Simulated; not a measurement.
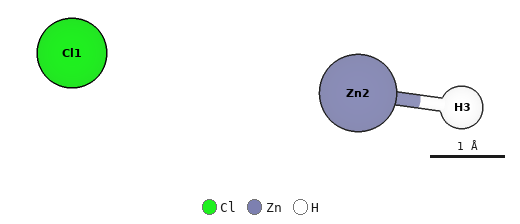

*The structure as given in the input (ball-and-stick view, seen at a tilt; atoms are numbered from 1 in the order of the input). Sticks mark near contacts.*

ZnHCl: single-point calculation

System: ZnHCl.
Method: CCSD/STO-3G, RHF.

A bond length was changed on purpose from its optimised value. The run did not end well.

Input file:
```yaml
crystal:
  periodic: [false, false, false]
  atoms:
    - {symbol: Cl, position_ang: [3.412106, -1.222902, 1.719203]}
    - {symbol: Zn, position_ang: [-0.168900, 0.036300, -0.087800]}
    - {symbol: H, position_ang: [-1.463600, 0.492300, -0.741100]}
basis:
  gaussian:
    orbitals: STO-3G
correlation:
  method: ccsd
  frozen_orbitals: {Cl: 5, H: 0, Zn: 5}
accuracy: high
scf:
  omitted_lower_state_checks: [cluster_reference, increment]
```

Run on 1 thread of Arm Neoverse V1, 24 GiB of memory available, shared host.

Run as:
```bash
dft run in.yaml --threads 1 --pin off --max-ram 2610MiB --events-out events.jsonl --progress --plain --runs-dir runs
```

Log:
```
Functional definition: HF
  name "HF"
  exchange = exact_x
  correlation = 0
these checks for a lower state are left out or cut short: cluster_reference, increment
359 factors; integrals over basis functions are off by at most 3.7e-8 eV
mean field evaluation 1: about -59964.5989 eV, gradient 1.9e2 eV
mean field evaluation 2: about -59968.4599 eV, gradient 1.9e2 eV
mean field evaluation 4: about -59955.3015 eV, gradient 2.0e2 eV
mean field evaluation 8: about -60195.6858 eV, gradient 3.7e0 eV
mean field evaluation 16: about -60198.3767 eV, gradient 2.1e0 eV
mean field evaluation 32: about -60198.9747 eV, gradient 4.0e-8 eV
mean field evaluation 64: about -60198.9747 eV, gradient 1.3e-3 eV
mean field evaluation 96: about -60198.9747 eV, gradient 2.7e-3 eV
mean field evaluation 128: about -60198.8191 eV, gradient 3.1e0 eV
mean field evaluation 160: about -60198.9691 eV, gradient 8.1e-2 eV
mean field evaluation 192: about -60189.7955 eV, gradient 1.6e1 eV
mean field evaluation 224: about -59960.5815 eV, gradient 1.9e2 eV
mean field evaluation 256: about -60198.8534 eV, gradient 2.7e0 eV
mean field evaluation 288: about -60198.9747 eV, gradient 2.0e-3 eV
mean field -60198.97473536 eV, -2212.2715171938 hartree, gradient 2.8e-8 eV, S^2 0.000000; 8 other end points of the search recorded, 0 dependent functions left out; unrestricted orbitals would lower it
10 core orbitals not correlated: weight in the atoms' cores, before any rotation towards them, 1.000 or more for the frozen orbitals, at most 0.000 for the correlated occupied ones
reference -60198.97473536 eV, -2212.2715171938 hartree; 14, 14 occupied and 4, 4 virtual orbitals, 359 factors
second order -2.25090853 eV of doubles, -0.00000000 eV of singles
cycle   1  -2.16875047 eV  change   -4.3e-1 eV  update   2.1e-1
cycle   2  -2.67686619 eV  change   -5.1e-1 eV  update   1.6e-1
cycle   3  -2.80154762 eV  change   -1.2e-1 eV  update   1.8e-1
cycle   4  -3.13453135 eV  change   -3.3e-1 eV  update   1.7e-1
cycle   5  -3.16408574 eV  change   -3.0e-2 eV  update   1.9e-1
cycle   6  -3.48929756 eV  change   -3.3e-1 eV  update   2.1e-1
cycle   7  -3.41457173 eV  change    7.5e-2 eV  update   2.7e-1
cycle   8  -3.85612746 eV  change   -4.4e-1 eV  update   4.3e-1
cycle   9  -3.57799375 eV  change    2.8e-1 eV  update   7.1e-1
cycle  10  0.00000000 eV  change     3.6e0 eV  update    1.2e0  0.00 s: diverged, restarted
cycle  11  -1.48216720 eV  change    -1.5e0 eV  update   1.8e-1
cycle  12  -2.05301592 eV  change   -5.7e-1 eV  update   1.2e-1
cycle  13  -2.41103462 eV  change   -3.6e-1 eV  update   1.1e-1
cycle  14  -2.65434436 eV  change   -2.4e-1 eV  update   1.1e-1
cycle  15  -2.84452311 eV  change   -1.9e-1 eV  update   1.1e-1
cycle  16  -2.99962575 eV  change   -1.6e-1 eV  update   1.1e-1
cycle  17  -3.13506017 eV  change   -1.4e-1 eV  update   1.1e-1
cycle  18  -3.25561931 eV  change   -1.2e-1 eV  update   1.1e-1
cycle  19  -3.36815928 eV  change   -1.1e-1 eV  update   1.1e-1
cycle  20  -3.47312160 eV  change   -1.0e-1 eV  update   1.2e-1
cycle  21  -3.57509700 eV  change   -1.0e-1 eV  update   1.2e-1
cycle  22  -3.67180169 eV  change   -9.7e-2 eV  update   1.2e-1
cycle  23  -3.76805075 eV  change   -9.6e-2 eV  update   1.2e-1
cycle  24  -3.85844623 eV  change   -9.0e-2 eV  update   1.1e-1
cycle  25  -3.95063760 eV  change   -9.2e-2 eV  update   1.1e-1
cycle  26  -4.03372285 eV  change   -8.3e-2 eV  update   1.1e-1
cycle  27  -4.12305544 eV  change   -8.9e-2 eV  update   1.1e-1
cycle  28  -4.19543847 eV  change   -7.2e-2 eV  update   1.2e-1
cycle  29  -4.28542661 eV  change   -9.0e-2 eV  update   1.4e-1
cycle  30  -4.33040216 eV  change   -4.5e-2 eV  update   1.5e-1
cycle  31  -4.40848249 eV  change   -7.8e-2 eV  update   1.8e-1
cycle  32  -4.44287891 eV  change   -3.4e-2 eV  update   2.2e-1
cycle  33  -4.52522499 eV  change   -8.2e-2 eV  update   2.7e-1
cycle  34  -4.54330809 eV  change   -1.8e-2 eV  update   3.4e-1
cycle  35  -4.61942999 eV  change   -7.6e-2 eV  update   3.5e-1
cycle  36  -4.63007479 eV  change   -1.1e-2 eV  update   3.1e-1
cycle  37  -4.69404349 eV  change   -6.4e-2 eV  update   2.8e-1
cycle  38  -4.70890128 eV  change   -1.5e-2 eV  update   2.5e-1
cycle  39  -4.76470690 eV  change   -5.6e-2 eV  update   2.3e-1
cycle  40  -4.78138852 eV  change   -1.7e-2 eV  update   2.1e-1
cycle  41  -4.83091288 eV  change   -5.0e-2 eV  update   1.9e-1
cycle  42  -4.84826794 eV  change   -1.7e-2 eV  update   1.7e-1
cycle  43  -4.89278037 eV  change   -4.5e-2 eV  update   1.6e-1
cycle  44  -4.91022202 eV  change   -1.7e-2 eV  update   1.5e-1
cycle  45  -4.95069149 eV  change   -4.0e-2 eV  update   1.4e-1
cycle  46  -4.96795299 eV  change   -1.7e-2 eV  update   1.3e-1
cycle  47  -5.00517037 eV  change   -3.7e-2 eV  update   1.2e-1
cycle  48  -5.02218434 eV  change   -1.7e-2 eV  update   1.2e-1
cycle  49  -5.05682617 eV  change   -3.5e-2 eV  update   1.1e-1
cycle  50  -5.07365528 eV  change   -1.7e-2 eV  update   1.1e-1
cycle  51  -5.10632213 eV  change   -3.3e-2 eV  update   1.0e-1
cycle  52  -5.12311725 eV  change   -1.7e-2 eV  update   9.9e-2
cycle  53  -5.15435896 eV  change   -3.1e-2 eV  update   9.5e-2
cycle  54  -5.17133358 eV  change   -1.7e-2 eV  update   9.2e-2
cycle  55  -5.20166711 eV  change   -3.0e-2 eV  update   8.9e-2
cycle  56  -5.21908186 eV  change   -1.7e-2 eV  update   8.7e-2
cycle  57  -5.24900467 eV  change   -3.0e-2 eV  update   8.4e-2
cycle  58  -5.26715813 eV  change   -1.8e-2 eV  update   8.2e-2
cycle  59  -5.29715853 eV  change   -3.0e-2 eV  update   8.1e-2
cycle  60  -5.31638178 eV  change   -1.9e-2 eV  update   7.9e-2
cycle  61  -5.34694685 eV  change   -3.1e-2 eV  update   7.8e-2
cycle  62  -5.36759987 eV  change   -2.1e-2 eV  update   7.7e-2
cycle  63  -5.39922115 eV  change   -3.2e-2 eV  update   7.7e-2
cycle  64  -5.42168962 eV  change   -2.2e-2 eV  update   7.6e-2
cycle  65  -5.45486612 eV  change   -3.3e-2 eV  update   7.6e-2
cycle  66  -5.47955731 eV  change   -2.5e-2 eV  update   7.6e-2
cycle  67  -5.51479549 eV  change   -3.5e-2 eV  update   7.6e-2
cycle  68  -5.54213188 eV  change   -2.7e-2 eV  update   7.6e-2
cycle  69  -5.57994181 eV  change   -3.8e-2 eV  update   7.6e-2
cycle  70  -5.61035130 eV  change   -3.0e-2 eV  update   7.7e-2
cycle  71  -5.65123806 eV  change   -4.1e-2 eV  update   7.7e-2
cycle  72  -5.68513953 eV  change   -3.4e-2 eV  update   7.8e-2
cycle  73  -5.72958908 eV  change   -4.4e-2 eV  update   7.9e-2
cycle  74  -5.76737220 eV  change   -3.8e-2 eV  update   8.0e-2
cycle  75  -5.81583101 eV  change   -4.8e-2 eV  update   8.1e-2
cycle  76  -5.85782954 eV  change   -4.2e-2 eV  update   8.2e-2
cycle  77  -5.91067760 eV  change   -5.3e-2 eV  update   8.3e-2
cycle  78  -5.95713610 eV  change   -4.6e-2 eV  update   8.4e-2
cycle  79  -6.01465405 eV  change   -5.8e-2 eV  update   8.6e-2
cycle  80  -6.06568875 eV  change   -5.1e-2 eV  update   8.7e-2
cycle  81  -6.12802066 eV  change   -6.2e-2 eV  update   8.9e-2
cycle  82  -6.18357681 eV  change   -5.6e-2 eV  update   9.0e-2
cycle  83  -6.25069209 eV  change   -6.7e-2 eV  update   9.2e-2
cycle  84  -6.30032058 eV  change   -5.0e-2 eV  update   7.7e-2
cycle  85  -6.35827420 eV  change   -5.8e-2 eV  update   6.5e-2
cycle  86  -6.41412385 eV  change   -5.6e-2 eV  update   5.9e-2
cycle  87  -6.47371630 eV  change   -6.0e-2 eV  update   5.7e-2
cycle  88  -6.53309430 eV  change   -5.9e-2 eV  update   5.6e-2
cycle  89  -6.59449917 eV  change   -6.1e-2 eV  update   5.6e-2
cycle  90  -6.65626152 eV  change   -6.2e-2 eV  update   5.6e-2
cycle  91  -6.71917825 eV  change   -6.3e-2 eV  update   5.5e-2
cycle  92  -6.78245432 eV  change   -6.3e-2 eV  update   5.5e-2
cycle  93  -6.84629541 eV  change   -6.4e-2 eV  update   5.5e-2
cycle  94  -6.91024577 eV  change   -6.4e-2 eV  update   5.4e-2
cycle  95  -6.97426259 eV  change   -6.4e-2 eV  update   5.3e-2
cycle  96  -7.03802366 eV  change   -6.4e-2 eV  update   5.2e-2
cycle  97  -7.10138164 eV  change   -6.3e-2 eV  update   5.1e-2
cycle  98  -7.16407155 eV  change   -6.3e-2 eV  update   5.0e-2
cycle  99  -7.22590722 eV  change   -6.2e-2 eV  update   4.9e-2
cycle 100  -7.28665643 eV  change   -6.1e-2 eV  update   4.8e-2
cycle 101  -7.34612817 eV  change   -5.9e-2 eV  update   4.7e-2
cycle 102  -7.40411911 eV  change   -5.8e-2 eV  update   4.5e-2
cycle 103  -7.46045352 eV  change   -5.6e-2 eV  update   4.4e-2
cycle 104  -7.51496032 eV  change   -5.5e-2 eV  update   4.2e-2
cycle 105  -7.56749194 eV  change   -5.3e-2 eV  update   4.1e-2
cycle 106  -7.61791431 eV  change   -5.0e-2 eV  update   3.9e-2
cycle 107  -7.66611585 eV  change   -4.8e-2 eV  update   3.7e-2
cycle 108  -7.71200293 eV  change   -4.6e-2 eV  update   3.6e-2
cycle 109  -7.75550378 eV  change   -4.4e-2 eV  update   3.4e-2
cycle 110  -7.79656608 eV  change   -4.1e-2 eV  update   3.3e-2
cycle 111  -7.83515820 eV  change   -3.9e-2 eV  update   3.1e-2
cycle 112  -7.87126735 eV  change   -3.6e-2 eV  update   2.9e-2
cycle 113  -7.90489938 eV  change   -3.4e-2 eV  update   2.8e-2
cycle 114  -7.93607701 eV  change   -3.1e-2 eV  update   2.6e-2
cycle 115  -8.28739463 eV  change   -3.5e-1 eV  update   2.5e-2
cycle 116  -8.01333775 eV  change    2.7e-1 eV  update   1.5e-2
cycle 117  -7.98416177 eV  change    2.9e-2 eV  update   1.0e-2
cycle 118  -7.98370843 eV  change    4.5e-4 eV  update   8.3e-3
cycle 119  -7.98799656 eV  change   -4.3e-3 eV  update   8.6e-3
cycle 120  -8.00281227 eV  change   -1.5e-2 eV  update   7.9e-3
cycle 121  -8.00951377 eV  change   -6.7e-3 eV  update   5.5e-3
cycle 122  -8.02069698 eV  change   -1.1e-2 eV  update   4.4e-3
cycle 123  -8.02844097 eV  change   -7.7e-3 eV  update   3.6e-3
cycle 124  -8.03081295 eV  change   -2.4e-3 eV  update   1.9e-3
cycle 125  -8.02776618 eV  change    3.0e-3 eV  update   1.8e-3
cycle 126  -8.02215444 eV  change    5.6e-3 eV  update   1.7e-3
cycle 127  -8.01950097 eV  change    2.7e-3 eV  update   1.6e-3
cycle 128  -8.02030821 eV  change   -8.1e-4 eV  update   1.5e-3
cycle 129  -8.02120320 eV  change   -8.9e-4 eV  update   1.5e-3
cycle 130  -8.02234732 eV  change   -1.1e-3 eV  update   1.5e-3
cycle 131  -8.02295887 eV  change   -6.1e-4 eV  update   1.5e-3
cycle 132  -8.02302302 eV  change   -6.4e-5 eV  update   1.5e-3
cycle 133  -8.02304496 eV  change   -2.2e-5 eV  update   1.5e-3
cycle 134  -8.02313570 eV  change   -9.1e-5 eV  update   1.5e-3
cycle 135  -8.02324753 eV  change   -1.1e-4 eV  update   1.5e-3
cycle 136  -8.02353482 eV  change   -2.9e-4 eV  update   1.5e-3
cycle 137  -8.02364055 eV  change   -1.1e-4 eV  update   1.5e-3
cycle 138  -8.02361932 eV  change    2.1e-5 eV  update   1.5e-3
cycle 139  -8.02371427 eV  change   -9.5e-5 eV  update   1.5e-3
cycle 140  -8.02365973 eV  change    5.5e-5 eV  update   1.5e-3
cycle 141  -8.02322505 eV  change    4.3e-4 eV  update   1.5e-3
cycle 142  -8.02307456 eV  change    1.5e-4 eV  update   1.5e-3
cycle 143  -8.02308239 eV  change   -7.8e-6 eV  update   1.5e-3
cycle 144  -8.02315539 eV  change   -7.3e-5 eV  update   1.5e-3
cycle 145  -8.02318366 eV  change   -2.8e-5 eV  update   1.5e-3
cycle 146  -8.02317725 eV  change    6.4e-6 eV  update   1.5e-3
cycle 147  -8.02287801 eV  change    3.0e-4 eV  update   1.5e-3
cycle 148  -8.02274781 eV  change    1.3e-4 eV  update   1.5e-3
cycle 149  -8.02259441 eV  change    1.5e-4 eV  update   1.5e-3
cycle 150  -8.02243432 eV  change    1.6e-4 eV  update   1.5e-3
cycle 151  -8.02185810 eV  change    5.8e-4 eV  update   1.5e-3
cycle 152  -8.02126484 eV  change    5.9e-4 eV  update   1.5e-3
cycle 153  -8.02061394 eV  change    6.5e-4 eV  update   1.5e-3
cycle 154  -8.02073584 eV  change   -1.2e-4 eV  update   1.5e-3
cycle 155  -8.02081544 eV  change   -8.0e-5 eV  update   1.5e-3
cycle 156  -8.02073725 eV  change    7.8e-5 eV  update   1.5e-3
cycle 157  -8.02058218 eV  change    1.6e-4 eV  update   1.5e-3
cycle 158  -8.02059218 eV  change   -1.0e-5 eV  update   1.5e-3
cycle 159  -8.02070172 eV  change   -1.1e-4 eV  update   1.5e-3
cycle 160  -8.02106009 eV  change   -3.6e-4 eV  update   1.5e-3
cycle 161  -8.02070221 eV  change    3.6e-4 eV  update   1.5e-3
cycle 162  -8.01941534 eV  change    1.3e-3 eV  update   1.5e-3
cycle 163  -8.01990691 eV  change   -4.9e-4 eV  update   1.5e-3
cycle 164  -8.01971749 eV  change    1.9e-4 eV  update   1.5e-3
cycle 165  -8.01979172 eV  change   -7.4e-5 eV  update   1.5e-3
cycle 166  -8.02037331 eV  change   -5.8e-4 eV  update   1.5e-3
cycle 167  -8.02046561 eV  change   -9.2e-5 eV  update   1.5e-3
cycle 168  -8.02030352 eV  change    1.6e-4 eV  update   1.5e-3
cycle 169  -8.02045511 eV  change   -1.5e-4 eV  update   1.5e-3
cycle 170  -8.02087723 eV  change   -4.2e-4 eV  update   1.5e-3
cycle 171  -8.02068892 eV  change    1.9e-4 eV  update   1.5e-3
cycle 172  -8.02042388 eV  change    2.7e-4 eV  update   1.5e-3
cycle 173  -8.02007157 eV  change    3.5e-4 eV  update   1.5e-3
cycle 174  -8.01962720 eV  change    4.4e-4 eV  update   1.5e-3
cycle 175  -8.01940138 eV  change    2.3e-4 eV  update   1.5e-3
cycle 176  -8.01905992 eV  change    3.4e-4 eV  update   1.5e-3
cycle 177  -8.01865817 eV  change    4.0e-4 eV  update   1.5e-3
cycle 178  -8.01858835 eV  change    7.0e-5 eV  update   1.5e-3
cycle 179  -8.01859459 eV  change   -6.2e-6 eV  update   1.5e-3
cycle 180  -8.01816360 eV  change    4.3e-4 eV  update   1.5e-3
cycle 181  -8.01830798 eV  change   -1.4e-4 eV  update   1.5e-3
cycle 182  -8.01838607 eV  change   -7.8e-5 eV  update   1.5e-3
cycle 183  -8.01811320 eV  change    2.7e-4 eV  update   1.5e-3
cycle 184  -8.01793103 eV  change    1.8e-4 eV  update   1.5e-3
cycle 185  -8.01799072 eV  change   -6.0e-5 eV  update   1.5e-3
cycle 186  -8.01793933 eV  change    5.1e-5 eV  update   1.5e-3
cycle 187  -8.01769516 eV  change    2.4e-4 eV  update   1.5e-3
cycle 188  -8.01779555 eV  change   -1.0e-4 eV  update   1.5e-3
cycle 189  -8.01818664 eV  change   -3.9e-4 eV  update   1.5e-3
cycle 190  -8.01859103 eV  change   -4.0e-4 eV  update   1.5e-3
cycle 191  -8.01815738 eV  change    4.3e-4 eV  update   1.5e-3
cycle 192  -8.01844069 eV  change   -2.8e-4 eV  update   1.5e-3
cycle 193  -8.02017925 eV  change   -1.7e-3 eV  update   1.5e-3
cycle 194  -8.02068949 eV  change   -5.1e-4 eV  update   1.5e-3
cycle 195  -8.02076960 eV  change   -8.0e-5 eV  update   1.4e-3
cycle 196  -8.02111136 eV  change   -3.4e-4 eV  update   1.5e-3
cycle 197  -8.02122098 eV  change   -1.1e-4 eV  update   1.5e-3
cycle 198  -8.02087743 eV  change    3.4e-4 eV  update   1.4e-3
cycle 199  -8.02116316 eV  change   -2.9e-4 eV  update   1.5e-3
cycle 200  -8.02102337 eV  change    1.4e-4 eV  update   1.5e-3
cycle 201  -8.02073798 eV  change    2.9e-4 eV  update   1.4e-3
cycle 202  -8.02077000 eV  change   -3.2e-5 eV  update   1.5e-3
cycle 203  -8.02121448 eV  change   -4.4e-4 eV  update   1.4e-3
cycle 204  -8.02137681 eV  change   -1.6e-4 eV  update   1.4e-3
cycle 205  -8.02324376 eV  change   -1.9e-3 eV  update   1.4e-3
cycle 206  -8.02396532 eV  change   -7.2e-4 eV  update   1.4e-3
cycle 207  -8.02434896 eV  change   -3.8e-4 eV  update   1.4e-3
cycle 208  -8.02443150 eV  change   -8.3e-5 eV  update   1.4e-3
cycle 209  -8.02363820 eV  change    7.9e-4 eV  update   1.4e-3
cycle 210  -8.02302946 eV  change    6.1e-4 eV  update   1.4e-3
cycle 211  -8.02101480 eV  change    2.0e-3 eV  update   1.4e-3
cycle 212  -8.01928318 eV  change    1.7e-3 eV  update   1.9e-3
cycle 213  -8.01992604 eV  change   -6.4e-4 eV  update   1.8e-3
cycle 214  -8.01820127 eV  change    1.7e-3 eV  update   1.6e-3
cycle 215  -8.01841548 eV  change   -2.1e-4 eV  update   2.2e-3
cycle 216  -8.01878482 eV  change   -3.7e-4 eV  update   1.7e-3
cycle 217  -8.01822015 eV  change    5.6e-4 eV  update   1.8e-3
cycle 218  -8.01797438 eV  change    2.5e-4 eV  update   1.5e-3
cycle 219  -8.01763869 eV  change    3.4e-4 eV  update   1.3e-3
cycle 220  -8.01679750 eV  change    8.4e-4 eV  update   1.4e-3
cycle 221  -8.01614474 eV  change    6.5e-4 eV  update   1.3e-3
cycle 222  -8.01607135 eV  change    7.3e-5 eV  update   1.3e-3
cycle 223  -8.01713797 eV  change   -1.1e-3 eV  update   1.3e-3
cycle 224  -8.01677146 eV  change    3.7e-4 eV  update   1.9e-3
cycle 225  -8.01693959 eV  change   -1.7e-4 eV  update   1.3e-3
cycle 226  -8.01684689 eV  change    9.3e-5 eV  update   1.3e-3
cycle 227  -8.01733664 eV  change   -4.9e-4 eV  update   1.2e-3
cycle 228  -8.01815878 eV  change   -8.2e-4 eV  update   1.2e-3
cycle 229  -8.01914766 eV  change   -9.9e-4 eV  update   1.2e-3
cycle 230  -8.01991164 eV  change   -7.6e-4 eV  update   1.2e-3
cycle 231  -8.02000341 eV  change   -9.2e-5 eV  update   1.2e-3
cycle 232  -8.01997333 eV  change    3.0e-5 eV  update   1.2e-3
cycle 233  -8.01977272 eV  change    2.0e-4 eV  update   1.2e-3
cycle 234  -8.01962399 eV  change    1.5e-4 eV  update   1.2e-3
cycle 235  -8.01809669 eV  change    1.5e-3 eV  update   1.2e-3
cycle 236  -8.01696583 eV  change    1.1e-3 eV  update   1.2e-3
cycle 237  -8.01634976 eV  change    6.2e-4 eV  update   1.2e-3
cycle 238  -8.01487011 eV  change    1.5e-3 eV  update   1.2e-3
cycle 239  -8.01330211 eV  change    1.6e-3 eV  update   1.2e-3
cycle 240  -8.01289008 eV  change    4.1e-4 eV  update   1.2e-3
cycle 241  -8.01159192 eV  change    1.3e-3 eV  update   1.1e-3
cycle 242  -8.01048625 eV  change    1.1e-3 eV  update   1.1e-3
cycle 243  -8.01091824 eV  change   -4.3e-4 eV  update   1.1e-3
cycle 244  -8.01150283 eV  change   -5.8e-4 eV  update   1.1e-3
cycle 245  -8.01008513 eV  change    1.4e-3 eV  update   1.0e-3
cycle 246  -8.01068041 eV  change   -6.0e-4 eV  update   2.2e-3
cycle 247  -8.01260311 eV  change   -1.9e-3 eV  update   2.1e-3
cycle 248  -8.01398856 eV  change   -1.4e-3 eV  update   1.0e-3
cycle 249  -8.01343827 eV  change    5.5e-4 eV  update   9.6e-4
cycle 250  -8.01511161 eV  change   -1.7e-3 eV  update   3.7e-3
cycle 251  -8.01492557 eV  change    1.9e-4 eV  update   9.5e-4
cycle 252  -8.01495295 eV  change   -2.7e-5 eV  update   1.0e-3
cycle 253  -8.01480418 eV  change    1.5e-4 eV  update   9.8e-4
cycle 254  -8.01480808 eV  change   -3.9e-6 eV  update   9.6e-4
cycle 255  -8.01478763 eV  change    2.0e-5 eV  update   9.5e-4
cycle 256  -8.01506356 eV  change   -2.8e-4 eV  update   9.5e-4
cycle 257  -8.01527433 eV  change   -2.1e-4 eV  update   9.5e-4
cycle 258  -8.01550052 eV  change   -2.3e-4 eV  update   9.5e-4
cycle 259  -8.01539536 eV  change    1.1e-4 eV  update   9.4e-4
cycle 260  -8.01509088 eV  change    3.0e-4 eV  update   9.4e-4
cycle 261  -8.01434311 eV  change    7.5e-4 eV  update   9.3e-4
cycle 262  -8.01338556 eV  change    9.6e-4 eV  update   9.2e-4
cycle 263  -8.01268484 eV  change    7.0e-4 eV  update   9.1e-4
cycle 264  -8.01105770 eV  change    1.6e-3 eV  update   9.1e-4
cycle 265  -8.01106470 eV  change   -7.0e-6 eV  update   1.6e-3
cycle 266  -8.01193786 eV  change   -8.7e-4 eV  update   2.2e-3
cycle 267  -8.01117931 eV  change    7.6e-4 eV  update   1.2e-3
cycle 268  -8.01042225 eV  change    7.6e-4 eV  update   1.3e-3
cycle 269  -8.01117158 eV  change   -7.5e-4 eV  update   4.2e-3
cycle 270  -8.00992953 eV  change    1.2e-3 eV  update   8.3e-4
cycle 271  -8.01077925 eV  change   -8.5e-4 eV  update   5.3e-3
cycle 272  -8.01053026 eV  change    2.5e-4 eV  update   2.8e-3
cycle 273  -8.01023741 eV  change    2.9e-4 eV  update   3.7e-3
cycle 274  -8.01087267 eV  change   -6.4e-4 eV  update   4.6e-3
cycle 275  -8.01140323 eV  change   -5.3e-4 eV  update   2.5e-3
cycle 276  -8.01248826 eV  change   -1.1e-3 eV  update   1.3e-3
cycle 277  -8.01367258 eV  change   -1.2e-3 eV  update   9.2e-4
cycle 278  -8.01446052 eV  change   -7.9e-4 eV  update   8.3e-4
cycle 279  -8.01436322 eV  change    9.7e-5 eV  update   9.2e-4
cycle 280  -8.01421900 eV  change    1.4e-4 eV  update   6.9e-4
cycle 281  -8.01425292 eV  change   -3.4e-5 eV  update   6.9e-4
cycle 282  -8.01423605 eV  change    1.7e-5 eV  update   7.2e-4
cycle 283  -8.01423298 eV  change    3.1e-6 eV  update   6.9e-4
cycle 284  -8.01410308 eV  change    1.3e-4 eV  update   7.0e-4
cycle 285  -8.01386875 eV  change    2.3e-4 eV  update   6.9e-4
cycle 286  -8.01355217 eV  change    3.2e-4 eV  update   7.0e-4
cycle 287  -8.01337408 eV  change    1.8e-4 eV  update   6.9e-4
cycle 288  -8.01287892 eV  change    5.0e-4 eV  update   7.0e-4
cycle 289  -8.01289029 eV  change   -1.1e-5 eV  update   6.7e-4
cycle 290  -8.01268581 eV  change    2.0e-4 eV  update   6.8e-4
cycle 291  -8.01220569 eV  change    4.8e-4 eV  update   6.6e-4
cycle 292  -8.01075412 eV  change    1.5e-3 eV  update   6.6e-4
cycle 293  -8.00889114 eV  change    1.9e-3 eV  update   6.2e-4
cycle 294  -8.00769934 eV  change    1.2e-3 eV  update   5.9e-4
cycle 295  -8.00593147 eV  change    1.8e-3 eV  update   5.6e-4
cycle 296  -8.00550619 eV  change    4.3e-4 eV  update   5.4e-4
cycle 297  -8.00530377 eV  change    2.0e-4 eV  update   5.2e-4
cycle 298  -8.00583081 eV  change   -5.3e-4 eV  update   5.0e-4
cycle 299  -8.00648680 eV  change   -6.6e-4 eV  update   4.9e-4
Error: not converged in 300 cycles: update norm 4.782e-4, energy change -9.446e-4 eV, smallest ratio of the change in the update to the step in singles and doubles: 1.5e-3
```

Outcome:

| quantity | value |
| --- | --- |
| outcome | not converged |
| wall time | 3 s |
| peak memory | 0.081 GiB |

What went wrong:

The run did not converge: “not converged in 300 cycles: update norm 4.782e-4, energy change -9.446e-4 eV, smallest ratio of the change in the update to the step in singles and doubles: 1.5e-3” Its last values are not results.
